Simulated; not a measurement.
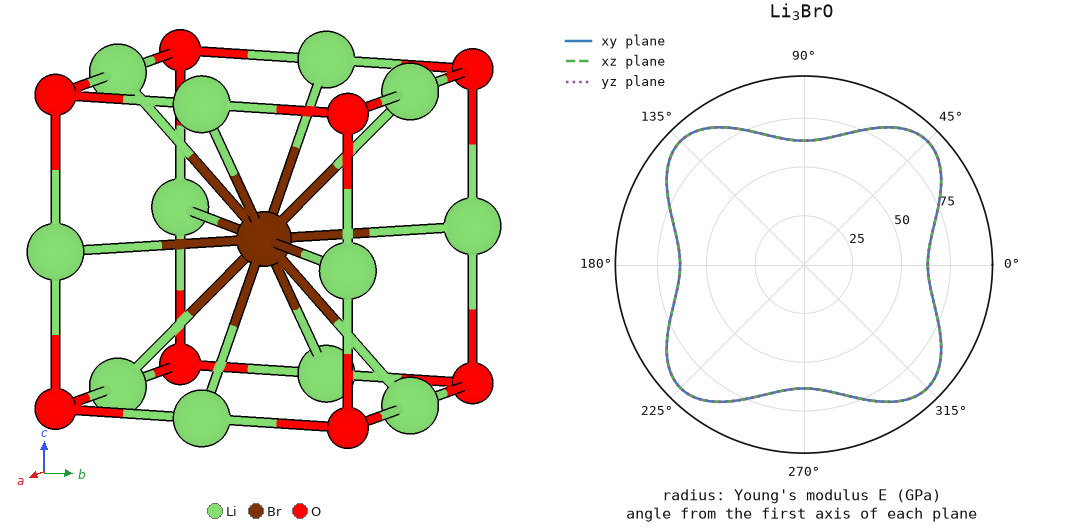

The figure shows the Young's modulus as a function of direction in the xy, xz and yz planes for Li₃BrO, space group Pm-3m (No. 221) (cell built by us, not taken from a database). The cell is drawn beside the plot.

Structure:
```xyz
5
Lattice="3.9871 0.0000 0.0000 0.0000 3.9871 0.0000 0.0000 0.0000 3.9871" Properties=species:S:1:pos:R:3 pbc="T T T"
Li    0.0000    0.0000    1.9936
Li    1.9936    0.0000    0.0000
Li    0.0000    1.9936    0.0000
Br    1.9936    1.9936    1.9936
O     0.0000    0.0000    0.0000
```

How it was computed, with an electronic-structure code: elastic stress-strain coefficients at zero temperature from small strains of the given cell, Voigt order xx yy zz yz xz xy, Cartesian axes of the cell vectors; plane waves with PAW datasets, Γ-centred k mesh. Level: PBE, no spin polarisation.

- wave cutoff: 420 eV
- k mesh: 6×6×6
- occupations: fixed
- ions: relaxed
- strain amplitude: 0.002

**How anisotropic is Young's modulus?**

Over all directions E runs from 63 to 104 GPa, a ratio of 1.63.

**What is E along the Cartesian axes and along their diagonal?**

E is 63 GPa along x, y and z alike, and 104 GPa along the body diagonal x + y + z.

Run time: the PBE elastic-constant run behind this (5 atoms in its input) took 15 s on one thread of Arm Neoverse V2, with a peak memory of 0.41 GiB. Launch command: `dft run input.yaml --threads 1 --pin off --max-ram 2048MiB --backend cpu --events-out ev --progress --plain --runs-dir out`. The host was shared, so the time is rough. The program was a development build.
